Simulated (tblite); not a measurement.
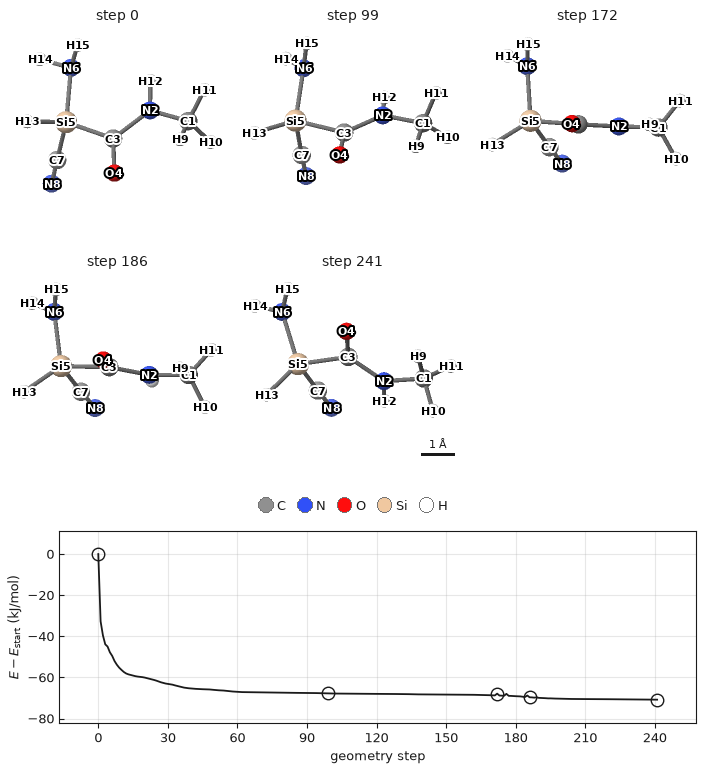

Frames of a relaxation of C₃H₇N₃OSi, marked on the history of the run. A ball-and-stick model, seen from a free direction.

Theory: tblite, GFN2-xTB geometry optimisation, gas phase. 

Q: Describe the path.

A: The largest move after the best rigid fit is that of O4, 2.73 Å. Largest moves by element: O 2.73 Å, H 2.30 Å, N 1.53 Å, C 0.92 Å, Si 0.20 Å. Among the contacts that change: Si5–N6 1.788 → 1.710 Å, N2–C3 1.421 → 1.347 Å, C3–Si5 1.849 → 1.918 Å, Si5–C7 1.809 → 1.871 Å. Bond angles that change, for instance: Si5–N6–H14 106.3° → 121.8°, N6–Si5–H13 105.4° → 119.6°, C3–Si5–N6 113.0° → 104.4°. Among other motions, groups turn about C3–Si5 by about 135°, C1–N2 by about 35°. Over 241 geometry steps the energy falls by 70.8 kJ/mol. Cost: 2.8 s on 1 thread of Arm Neoverse N1, with other jobs on the host. From step 0 to 99: O4 moves most (0.93 Å), energy −67.8 kJ/mol. From step 99 to 172: O and H atoms move most (0.96 Å), energy −0.11 kJ/mol. From step 172 to 186: O4 moves most (0.26 Å), energy −1.77 kJ/mol. From step 186 to 241: O4 moves most (0.79 Å), energy −1.16 kJ/mol.
